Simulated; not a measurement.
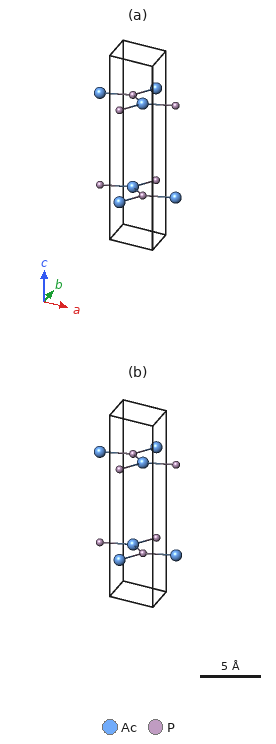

The structure of a crystal of AcP (built on the hBN type) before (top) and after (bottom) a relaxation, at one scale.

A ball-and-stick model of the cell of the calculation, seen slightly off an axis.

Case: volume × 0.980.

Computed with DFT LDA, scalar-relativistic, plane waves, PAW.

The input:
```yaml
crystal:
  lattice:
    - [4.8956920126, 0.0, 0.0]
    - [-2.4478460063, 4.239793652, 0.0]
    - [0.0, 0.0, 15.9289042046]
  atoms:
    - { symbol: Ac, position: [0.3333333333, 0.6666666667, 0.25] }
    - { symbol: Ac, position: [0.6666666667, 0.3333333333, 0.75] }
    - { symbol: P, position: [0.3333333333, 0.6666666667, 0.75] }
    - { symbol: P, position: [0.6666666667, 0.3333333333, 0.25] }
basis:
  ecutwfc: 600
  ecutrho_ratio: 5
kpoints:
  mp_grid: { grid: [8, 8, 2] }
hamiltonian:
  xc: lda
scf:
  occupations: { method: gaussian, width: 0.05 }
output:
  forces: true
  stress: true
  eigenvalues: true
relax:
  f_tol: 0.01
  max_steps: 40
  cell: { stress_tol: 0.1, fix: [volume] }
```

Run as
```bash
dft run input.yaml --threads 4 --pin off --max-ram 4096MiB --backend cpu --events-out ev --progress --plain --runs-dir out
```

Q: What changed between the two?

A: After 1 accepted move (2 points after the start) the energy has fallen by 2.9 meV per atom. All forces vanish by symmetry, so only the cell relaxes. The pressure goes from 0.43 to −0.04 GPa. At 1 point the geometry stayed and the basis and grid were re-selected for the new cell (energy shift of less than 0.05 meV per atom at most each time). No atom moves by more than 0.005 Å relative to the cell. The drawn cell changes at constant volume: a = b 4.896 → 4.932 Å (+0.7 %), c 15.929 → 15.695 Å (−1.5 %). Some distances before and after: Ac1–P4 2.827 → 2.847 Å. The space group stays P6_3/mmc (No. 194).

The LDA fixed-volume relaxation behind this (4 atoms in its input) needed 28 s on 4 threads (processor not recorded). The program was a development build.
